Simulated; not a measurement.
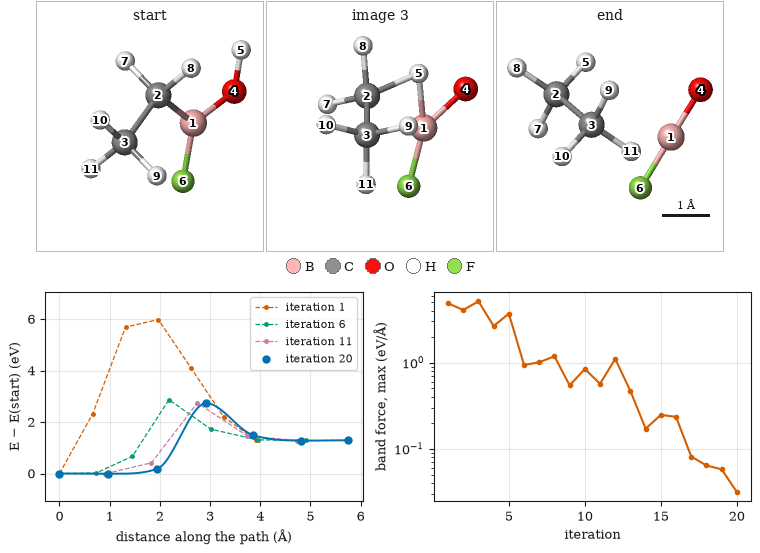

NEB run on C₂H₆BFO. Images are numbered from 0 (start) to 6 (end). The plot follows the band through its iterations. Style: ball-and-stick. Shown from a free direction.

Theory: RKS PBE0-D4/def2-SVP.

Input file:
```yaml
crystal:
  periodic: [false, false, false]
  atoms:
    - {symbol: B, position_ang: [-0.422245, 0.009180, 1.158951]}
    - {symbol: C, position_ang: [0.461540, 0.152647, -0.133513]}
    - {symbol: C, position_ang: [-0.157408, -0.404692, -1.410226]}
    - {symbol: O, position_ang: [-0.169690, 0.627860, 2.338142]}
    - {symbol: H, position_ang: [0.604408, 1.193335, 2.312288]}
    - {symbol: F, position_ang: [-1.496027, -0.778424, 1.155225]}
    - {symbol: H, position_ang: [1.415714, -0.353970, 0.069485]}
    - {symbol: H, position_ang: [0.733197, 1.207111, -0.268778]}
    - {symbol: H, position_ang: [-1.084711, 0.115321, -1.660781]}
    - {symbol: H, position_ang: [0.519045, -0.306076, -2.261936]}
    - {symbol: H, position_ang: [-0.403721, -1.462391, -1.298858]}
basis:
  gaussian: {orbitals: def2-SVP}
hamiltonian: {xc: pbe0, dispersion: d4}
neb:
  images: 5
  climbing: true
  max_iterations: 40
  initial_path: idpp
  final_atoms:
    - {symbol: B, position_ang: [-0.976832, -0.562148, 2.217226]}
    - {symbol: C, position_ang: [0.930861, 0.415426, -0.363553]}
    - {symbol: C, position_ang: [-0.203076, 0.022961, -1.294932]}
    - {symbol: O, position_ang: [-1.454845, 0.519234, 2.456918]}
    - {symbol: H, position_ang: [0.580640, 1.074389, 0.435242]}
    - {symbol: F, position_ang: [-0.479025, -1.718615, 1.975372]}
    - {symbol: H, position_ang: [1.394341, -0.461793, 0.096420]}
    - {symbol: H, position_ang: [1.718134, 0.949074, -0.900760]}
    - {symbol: H, position_ang: [-0.659629, 0.901734, -1.755211]}
    - {symbol: H, position_ang: [0.147590, -0.628393, -2.098762]}
    - {symbol: H, position_ang: [-0.998058, -0.511967, -0.767961]}
```

Run as
```bash
dft run in.yaml --threads 4 --pin off --events-out ev --progress --plain --max-ram 9574MiB
```

Question: Did the band converge, and can the barrier be trusted?

Answer: The run is converged, with reservations. The band converged in 20 iterations. The largest component of the band force went from 4.9 to 0.031 eV/Å. The climbing image converged on the top of the path. The largest force component is 0.29 eV/Å at the start and 0.27 eV/Å at the end; unless such forces sit on atoms held in place, that end is no minimum, and the barrier measured from it can be far off. The first iteration put the highest image at 5.98 eV. The energy climbs by 2.73 eV to image 3 and then falls by 1.44 eV, so the end point sits at +1.29 eV. Image 1 lies below both ends, at −0.01 eV, so an end isn't at the bottom of its valley.

The run took 2.4 min on 4 threads of Arm Neoverse V2 (shared host).
